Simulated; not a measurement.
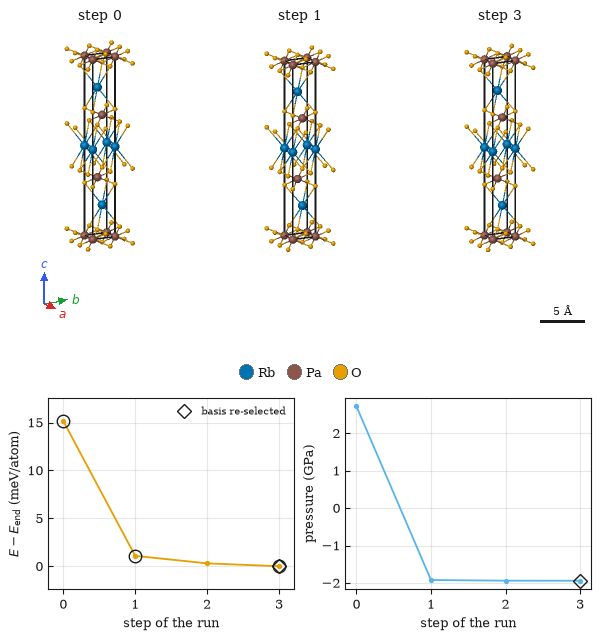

Frames of a relaxation of a crystal of RbPaO2 (built on the NaFeO2 type) (coarse preliminary run), marked on the history of the run. The picture is a ball-and-stick view of the conventional cell (3 times the calculation's cell), seen slightly off an axis. Lengths and directions refer to the drawn axes.

Case: volume 19.801 Å^3/atom.

Level of theory: DFT LDA, scalar-relativistic, plane waves, PAW.

The input:
```yaml
crystal:
  lattice:
    - [1.8125849728, 1.0464964221, 6.9591417401]
    - [-1.8125849728, 1.0464964221, 6.9591417401]
    - [0.0, -2.0929928438, 6.9591417401]
  atoms:
    - { symbol: Rb, position: [0.5, 0.5, 0.5] }
    - { symbol: Pa, position: [0.0, 0.0, 0.0], spin: 0.79 }
    - { symbol: O, position: [0.292363108, 0.292363108, 0.292363108] }
    - { symbol: O, position: [0.707636892, 0.707636892, 0.707636892] }
basis:
  ecutwfc: 420
  ecutrho_ratio: 4
kpoints:
  mp_grid: { grid: [6, 6, 6] }
hamiltonian:
  xc: lda
scf:
  occupations: { method: gaussian, width: 0.05 }
output:
  forces: true
  stress: true
  eigenvalues: true
  populations: true
magnetization:
  spin_polarized: true
relax:
  f_tol: 0.04
  max_steps: 40
  cell: { stress_tol: 0.4, fix: [volume] }
```

Command:
```bash
dft run input.yaml --threads 4 --pin off --max-ram 4096MiB --backend cpu --events-out ev --progress --plain --runs-dir out
```

What happens along the run?

Over 2 accepted moves (3 points after the start) the energy falls by 15.2 meV per atom. The largest force component goes from 0.45 to 0.0091 eV/Å. The pressure goes from 2.72 to −1.94 GPa. At 1 point the geometry stayed and the basis and grid were re-selected for the new cell (energy shift of 0.3 meV per atom at most each time). The largest moves relative to the cell, 0.077 Å, are those of O3 and O4. O4 goes along +c. Pa and Rb stay in place. The drawn cell changes at constant volume: a = b 3.625 → 3.665 Å (+1.1 %), c 20.877 → 20.428 Å (−2.2 %). Near-neighbour distances that change, for instance: Rb1–O3 3.357 → 3.268 Å, Pa2–O3 2.261 → 2.305 Å. Bond angles that change, for instance: Rb1–O4–Pa2 150.8° → 153.7°, Rb1–O4–Rb1 65.4° → 68.2°, O3–Rb1–O4 114.6° → 111.8°. The space group stays R-3m (No. 166). The run took 24 s on 4 threads of Arm Neoverse N1 (shared host), peak memory 0.48 GiB. From step 0 to 1: O atoms move most (0.06 Å), energy −14.1 meV per atom. From step 1 to 3: O atoms move most (0.02 Å), energy −1.1 meV per atom.
